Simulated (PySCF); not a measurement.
## Run report: BNH2Cl, single-point calculation

BNH2Cl, multiplicity 2, SMILES N[B]Cl, computed with SVWN5/def2-TZVPP, UKS (PySCF 2.14.0).

The geometry was optimised with PBE0-D4/def2-TZVP.

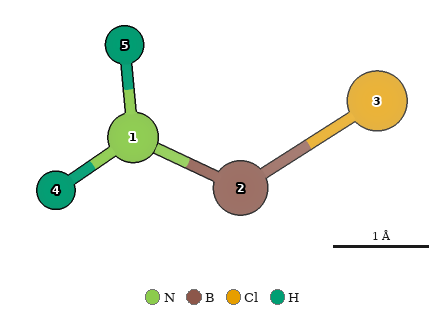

*The input geometry (ball-and-stick view, seen at a tilt; atoms are numbered from 1 in the order of the input).*

Input file (input.py)
```python
# N[B]Cl
from pyscf import gto, dft

mol = gto.M(
    atom='''
N       -0.315732       0.400410      -0.270788
B       -0.091421      -0.582236       0.666646
Cl       1.350875      -1.563438       0.739346
H       -1.159295       0.946933      -0.283967
H        0.343212       0.634127      -1.000119
''',
    max_memory=1860,
    basis='def2-tzvpp',
    verbose=3,
    spin=1,
)

mf = dft.UKS(mol, xc='svwn')
mf.conv_tol = 1e-10
mf.grids.level = 5
mf.kernel()
if not mf.converged:
    mf = mf.newton().run(mf.mo_coeff, mf.mo_occ)

e_final = mf.e_tot
print('E = %.10f Eh' % e_final)
```

Run as:
```bash
OMP_NUM_THREADS=1 python input.py
```

The program's output
```
WARN: HOMO -0.173108316119084 >= LUMO -0.173108316119084

converged SCF energy = -538.8482602965  <S^2> = 0.75281627  2S+1 = 2.0028143
E = -538.8482602965 Eh
```

Key numbers

```tsv
quantity	value
outcome	converged
total energy	−538.848260 hartree
basis functions	132
⟨S²⟩	0.753
dipole moment	2.68 D
hardware	1 thread of Arm Neoverse V1, 24 GiB of memory available, shared host
wall time	28 s
peak memory	0.56 GiB
```
